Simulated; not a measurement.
# Mg/GaN/HfC, plane by plane

A film of GaN between Mg and HfC, with empty space beyond the electrodes. The atoms were relaxed with PBE.

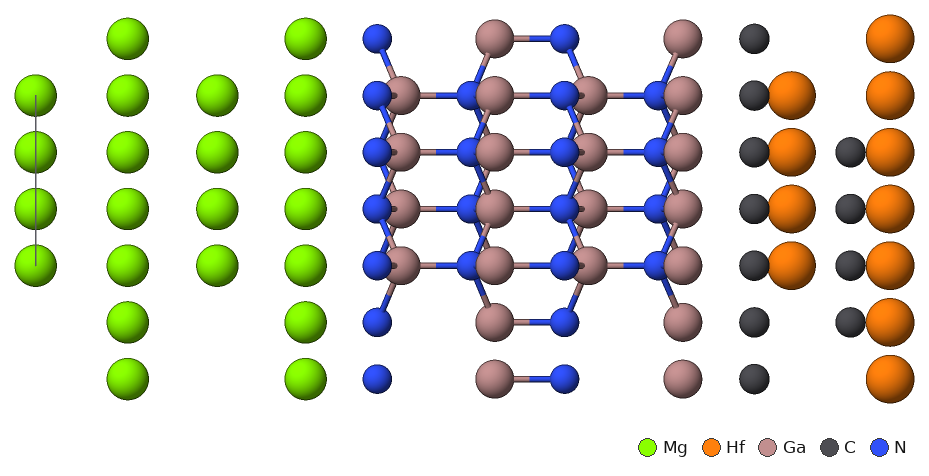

GaN has the wurtzite structure here. Left to right the picture shows four planes of Mg, eight planes that each hold Ga or N, and four planes of HfC. From its first to its last plane the GaN film measures 8.59 Å. On both sides the electrode's nearest plane stands 2.02 Å away. To share one net in the plane, the materials are stretched (+) or compressed (−) along the interface: GaN by −0.9 % and HfC by −3.0 %.

| plane | atoms | distance to the next (Å) |
| --- | --- | --- |
| 1 | 1 Mg | 2.59 |
| 2 | 1 Mg | 2.52 |
| 3 | 1 Mg | 2.48 |
| 4 | 1 Mg | 2.02 |
| 5 | 1 N | 0.67 |
| 6 | 1 Ga | 1.97 |
| 7 | 1 N | 0.66 |
| 8 | 1 Ga | 1.96 |
| 9 | 1 N | 0.67 |
| 10 | 1 Ga | 1.96 |
| 11 | 1 N | 0.69 |
| 12 | 1 Ga | 2.01 |
| 13 | 1 C | 1.04 |
| 14 | 1 Hf | 1.66 |
| 15 | 1 C | 1.11 |
| 16 | 1 Hf |  |

Run time: 60 s on 4 threads of Arm Neoverse V1, shared host (relaxation of atoms, PBE, HfMg2Ga2CN2, 16 atoms, k-mesh 8×8×1, cutoff 420 eV).
